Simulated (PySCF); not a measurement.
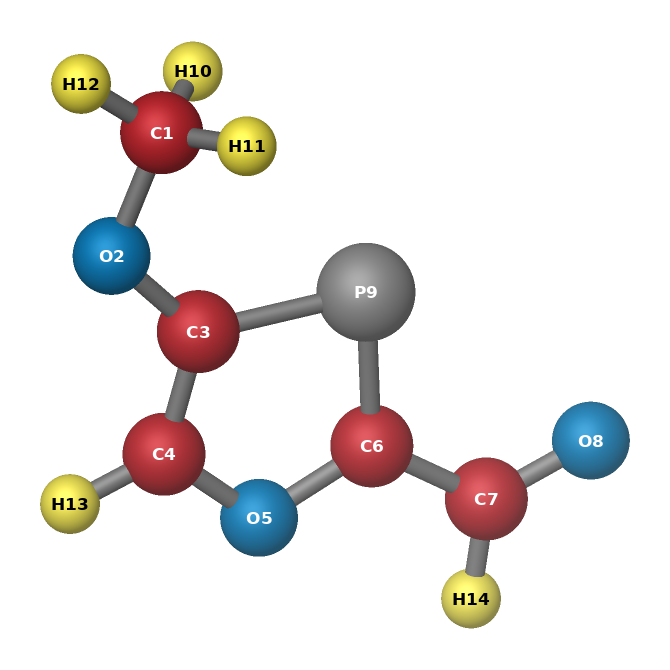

Computed geometry: GFN2-xTB optimisation. No frequency run is at hand to confirm it as a minimum. Method: B3LYP/pcJ-1 indirect spin-spin coupling, non-relativistic, gas phase (PySCF 2.14.0). Isotopes: 13C, 1H, 17O, 31P.

Give the spin–spin coupling constants of these pairs, with the number of bonds between them: C3/P9, C4/P9, O5/P9, C7/P9, O8/P9.

```
  pair  bonds apart  J (Hz)
C3, P9            1   −64.3
C4, P9            2    −9.7
O5, P9            2    18.0
C7, P9            2    17.7
O8, P9            3   −32.9
```

The geometry is semi-empirical. Around P such bond lengths and angles can be off by a tenth of an ångström or more and by several degrees, and values that hang on the shape move with them.

The B3LYP/pcJ-1 indirect spin-spin coupling run behind this (14 atoms in its input) took 1.8 min (wall time) on one thread (processor not recorded).
